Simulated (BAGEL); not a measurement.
# CH4NSi (SMILES [H]/N=C/[SiH2]): UHF/3-21G (density fitting with qzvpp-jkfit)

What is the vertical electron affinity of CH4NSi at UHF/3-21G (density fitting with qzvpp-jkfit)? 

The calculation is run with BAGEL 1.2.2.

2 further runs of the same task are left out: 2 set aside as unsound or not needed.

**1. The system as given**

CH4NSi: 7 atoms, total charge 0, spin state doublet. SMILES: `[H]/N=C/[SiH2]`. The coordinates come from a GFN2-xTB relaxation.

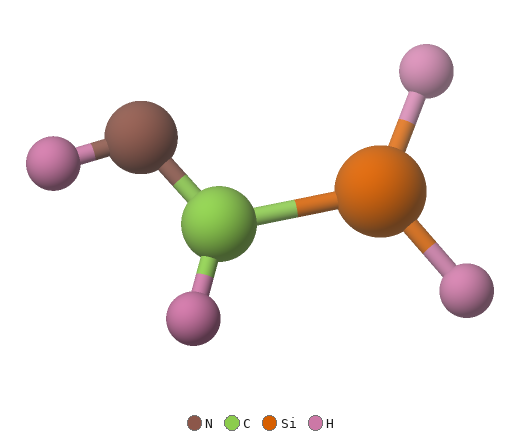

The structure, seen from a chosen angle (nitrogen brown, carbon green, silicon orange, hydrogen pink).

**2. The energy at UHF/3-21G (density fitting with qzvpp-jkfit)**

Contents of calc.json:

```json
{ "bagel" : [

{
  "title" : "molecule",
  "basis" : "3-21g",
  "df_basis" : "qzvpp-jkfit",
  "angstrom" : true,
  "geometry" : [
    { "atom" : "N", "xyz" : [      -1.548860,      -0.132150,      -0.159430 ] },
    { "atom" : "C", "xyz" : [      -0.314040,      -0.117140,      -0.518110 ] },
    { "atom" : "Si", "xyz" : [       0.986230,       0.201460,       0.727650 ] },
    { "atom" : "H", "xyz" : [      -2.206780,      -0.315210,      -0.914920 ] },
    { "atom" : "H", "xyz" : [       0.010790,      -0.289530,      -1.556520 ] },
    { "atom" : "H", "xyz" : [       0.698950,       0.439760,       2.123830 ] },
    { "atom" : "H", "xyz" : [       2.373720,       0.212800,       0.297500 ] }
  ]
},

{
  "title" : "uhf",
  "nopen" : 1
},

{
  "title" : "print",
  "file" : "orbitals.molden",
  "orbitals" : true
}

]}
```

Run with:

```
$ BAGEL_NUM_THREADS=1 BAGEL calc.json > calc.out
```

The program printed:

```text
* using 1 threads per process

  ===============================================================
  ===============================================================

  *** Geometry ***

  { "atom" : "N", "xyz" : [     -2.926921,     -0.249727,     -0.301279 ] },
  { "atom" : "C", "xyz" : [     -0.593450,     -0.221363,     -0.979086 ] },
  { "atom" : "Si", "xyz" : [      1.863705,      0.380704,      1.375059 ] },
  { "atom" : "H", "xyz" : [     -4.170210,     -0.595661,     -1.728948 ] },
  { "atom" : "H", "xyz" : [      0.020390,     -0.547132,     -2.941397 ] },
  { "atom" : "H", "xyz" : [      1.320824,      0.831026,      4.013457 ] },
  { "atom" : "H", "xyz" : [      4.485681,      0.402134,      0.562194 ] },

  Number of auxiliary basis functions:      352

  Since a DF basis is specified, we compute 2- and 3-index integrals:
    o Being stored without compression. Storage requirement is 0.004 GB

  Number of basis functions:       39
  Number of electrons      :       31

    * METHOD: MOLECULE                             0.10

  *** Open-shell HF ***

  === Nuclear Repulsion ===
    91.1490195402

      * DIIS with orbital gradients will be used.

  === UHF iteration (3-21g) ===
      0       -381.26756570          0.05633709           0.03
      1       -381.36349263          0.04066962           0.03
      2       -381.40046660          0.02822590           0.03
      3       -381.42650231          0.00268630           0.03
      4       -381.42992557          0.00152460           0.03
      5       -381.43208349          0.00079045           0.03
      6       -381.43356427          0.00052924           0.03
      7       -381.43445580          0.00044945           0.03
      8       -381.43595869          0.00020770           0.03
      9       -381.43603606          0.00006321           0.03
     10       -381.43604221          0.00002225           0.03
     11       -381.43604323          0.00000986           0.03
     12       -381.43604356          0.00000348           0.03
     13       -381.43604372          0.00000211           0.03
     14       -381.43604377          0.00000074           0.03
     15       -381.43604378          0.00000031           0.03
     16       -381.43604379          0.00000010           0.03
     17       -381.43604379          0.00000003           0.03
     18       -381.43604379          0.00000002           0.03
     19       -381.43604379          0.00000001           0.03
     20       -381.43604379          0.00000001           0.03
    * SCF iteration converged.

    * S^2 (UHF) is 0.9782

    * Permanent dipole moment:
           (   -0.233510,     0.118436,     0.718644) a.u.

    * METHOD: UHF                                  0.74

    * METHOD: PRINT                                0.00

  ===============================================================
```

It took 1.1 s on 1 thread of Intel Xeon Platinum 8259CL at 2.50GHz (Skylake/Cascade Lake), shared host; peak memory 0.08 GiB.

**3. The singlet anion at the same level**

calc.json: that of step 2 with these lines changed.

```diff
@@ -6,3 +6,3 @@
   "df_basis" : "qzvpp-jkfit",
-  "angstrom" : true,
+  "angstrom" : "true",
   "geometry" : [
@@ -18,12 +18,5 @@
 
-{
-  "title" : "uhf",
-  "nopen" : 1
-},
+{ "title" : "hf", "charge" : -1 },
 
-{
-  "title" : "print",
-  "file" : "orbitals.molden",
-  "orbitals" : true
-}
+{ "title" : "print", "file" : "orbitals.molden", "orbitals" : "true" }
```

Run with:

```
$ BAGEL_NUM_THREADS=1 BAGEL calc.json > calc.out
```

The program printed:

```text
* using 1 threads per process

  ===============================================================
  ===============================================================

  *** Geometry ***

  { "atom" : "N", "xyz" : [     -2.926921,     -0.249727,     -0.301279 ] },
  { "atom" : "C", "xyz" : [     -0.593450,     -0.221363,     -0.979086 ] },
  { "atom" : "Si", "xyz" : [      1.863705,      0.380704,      1.375059 ] },
  { "atom" : "H", "xyz" : [     -4.170210,     -0.595661,     -1.728948 ] },
  { "atom" : "H", "xyz" : [      0.020390,     -0.547132,     -2.941397 ] },
  { "atom" : "H", "xyz" : [      1.320824,      0.831026,      4.013457 ] },
  { "atom" : "H", "xyz" : [      4.485681,      0.402134,      0.562194 ] },

  Number of auxiliary basis functions:      352

  Since a DF basis is specified, we compute 2- and 3-index integrals:
    o Being stored without compression. Storage requirement is 0.004 GB

  Number of basis functions:       39
  Number of electrons      :       31

    * METHOD: MOLECULE                             0.12

  *** RHF ***

  === Nuclear Repulsion ===
    91.1490195402

      * DIIS with orbital gradients will be used.

  === RHF iteration (3-21g) ===
      0       -381.17021942          0.03621854           0.02
      1       -381.29394362          0.02594533           0.02
      2       -381.38775061          0.00319909           0.02
      3       -381.39211169          0.00181576           0.02
      4       -381.39327799          0.00068233           0.02
      5       -381.39366935          0.00017293           0.02
      6       -381.39367847          0.00004099           0.02
      7       -381.39367893          0.00001057           0.02
      8       -381.39367897          0.00000524           0.02
      9       -381.39367898          0.00000104           0.02
     10       -381.39367898          0.00000042           0.02
     11       -381.39367898          0.00000008           0.02
     12       -381.39367898          0.00000002           0.02
     13       -381.39367898          0.00000001           0.02
    * SCF iteration converged.

    * Permanent dipole moment:
           (    0.440458,     0.263281,     1.244538) a.u.

    * METHOD: HF                                   0.31

    * METHOD: PRINT                                0.00

  ===============================================================
```

Run time: 0.68 s. Hardware: 1 thread of Intel Xeon Platinum 8259CL at 2.50GHz (Skylake/Cascade Lake), shared host; peak memory 0.08 GiB.

**4. Outcome**

Level: UHF/3-21G (density fitting with qzvpp-jkfit).

| quantity | value |
| --- | --- |
| doublet CH4NSi: total energy | -381.43604 Eh |
| doublet CH4NSi: dipole moment | 1.94 D |
| doublet CH4NSi: ⟨S²⟩ | 0.978 |
| singlet anion: total energy | -381.39368 Eh |
| singlet anion: HOMO energy | 0.21 eV |
| singlet anion: LUMO energy | 10.38 eV |
| singlet anion: HOMO–LUMO gap (to an unbound level, set by the basis) | 10.17 eV |
| vertical electron affinity (to the singlet anion) | -1.153 eV |

**Reading.** The anion lies 1.15 eV (111 kJ/mol) above the neutral: the electron isn't bound at this level, and such a value depends on the basis. Without diffuse functions anions come out too high. Hartree–Fock misses the correlation that binds many anions. ⟨S²⟩ (doublet CH4NSi) is 0.98 where a pure doublet has 0.75: the reference is spin-contaminated. The HOMO (singlet anion) lies at positive energy, 0.21 eV: the electron is unbound at this level or held by a compact basis; values depend on the basis.
